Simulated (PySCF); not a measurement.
## Electronic structure of C$_{3}$H$_{7}$PS in real space

The calculation's input:

```
{"job": {"kind": "nmr", "xc": "PBE0", "basis": "pcSseg-1"}, "charge": 0, "multiplicity": 1}
C      1.373672     0.567417     0.480042
C      0.142171    -0.298626     0.474798
C     -0.333559    -0.855279    -0.884489
P     -1.485581     0.308516    -0.089958
S     -3.225821    -0.147137     0.620283
H      1.327615     1.303144    -0.320837
H      1.478116     1.091576     1.427919
H      2.259224    -0.049089     0.326926
H      0.088282    -1.010005     1.295497
H      0.232634    -0.547557    -1.753026
H     -0.630755    -1.896803    -0.907430
H     -1.224798     1.533158    -0.695752
```

Command:

```sh
OMP_NUM_THREADS=1 python probes_run.py task.json out
```

Geometry: GFN2-xTB.

These are results of PySCF 2.14.0, PBE0/pcSseg-1, SCF density, gas phase, non-relativistic, not measurements.

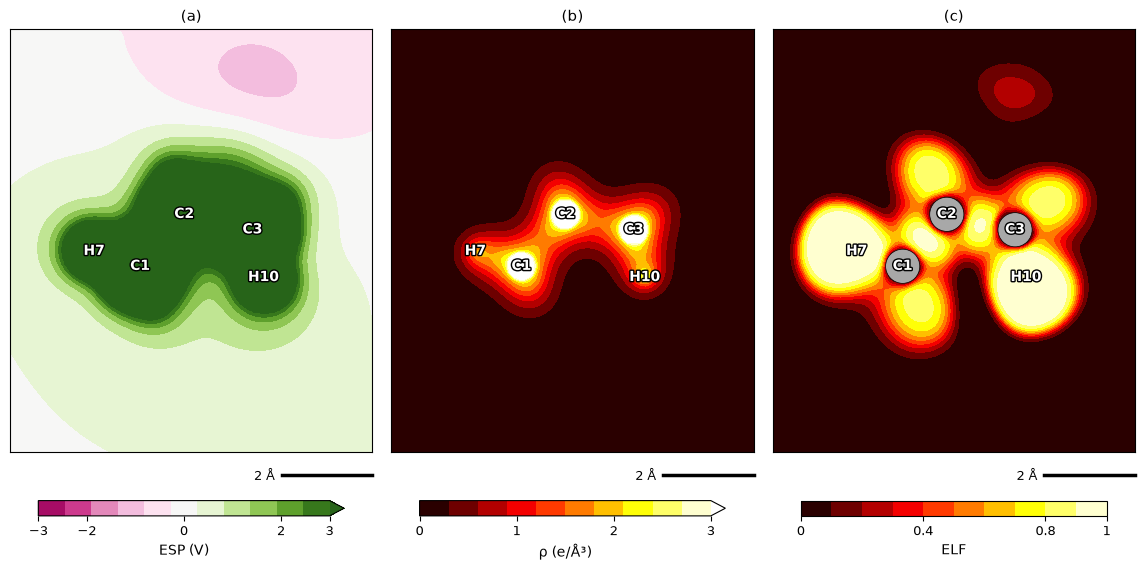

Figure 1. (a) electrostatic potential; (b) total electron density; (c) ELF on the plane of atoms C2, C3 and H10. Grey discs cover the atomic cores in the ELF map.

What does the map show?

Answer.
- The section cuts through C and H sites.
- C–C (1.51 Å): the density is about 1.7 e/Å³ at the midpoint; the ELF peaks at about 0.95 between the atoms; a covalent bond.
- C–H (1.08 Å): the density is about 2 e/Å³ at the midpoint; the ELF climbs to about 1 towards the hydrogen, as it does in any bond to H (a covalent bond by its length).
- In this plane, outside the dense part of the molecule, the potential is most negative (−0.9 V) near S5, which lies off the plane.

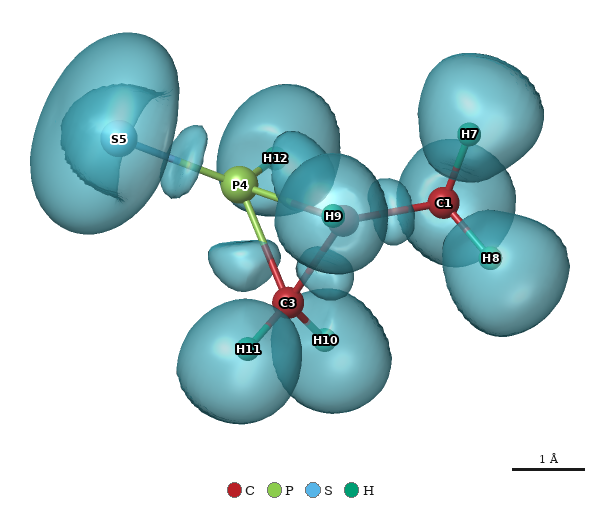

Figure 2. Isosurface of the electron localisation function at 0.8 (cyan), seen at a tilt. Only the valence region is drawn (cores and ρ < 0.01 e/Å³ removed).

Where are the electrons localised?

Answer. The surface consists of two regions between bonded C–C atoms (shared pairs), two regions between bonded C–P atoms (shared pairs), one region between bonded P–S atoms (shared pairs), seven regions around hydrogen nuclei and one ring or bowl of non-bonding electrons around S. Along the contacts the grid gives the following. C–P (1.82 Å): the ELF peaks at about 0.85 between the atoms; a covalent bond.

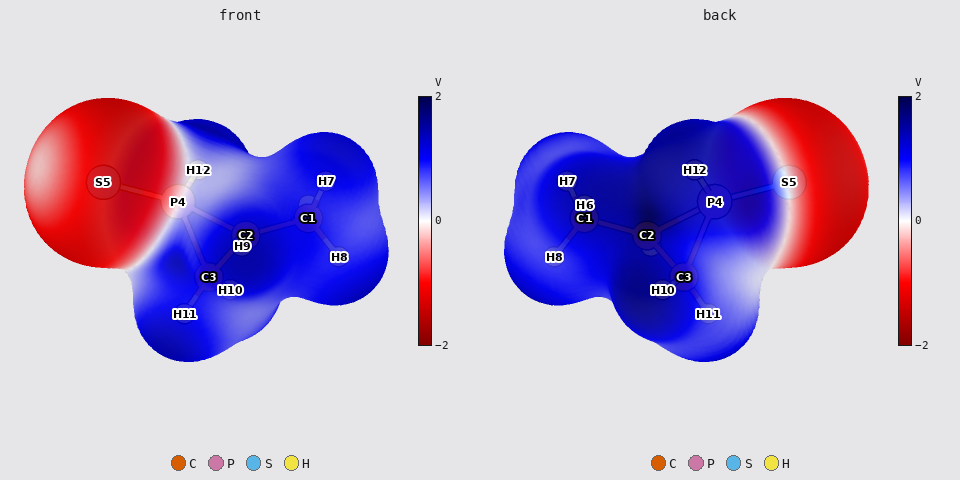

Figure 3. The electrostatic potential painted on the density surface at 0.004 e/bohr³, seen from the front and from behind; red is negative and blue positive.

Where is the surface potential most negative and most positive?

Answer. The most negative region (about −1.4 V, or −32 kcal/mol for a unit charge) lies over S5, the most positive (about +1.8 V, or +42 kcal/mol for a unit charge) over C3, P4, H6 and H12.

How polar is the molecule by this calculation?

Answer. Its dipole moment is 4.56 D.

Timing: the PBE0/pcSseg-1 NMR shielding run behind this (12 atoms in its input) took 16 s (wall time) on one thread of Arm Neoverse V1, with a peak memory of 0.64 GiB. The host was shared, so the time is rough.
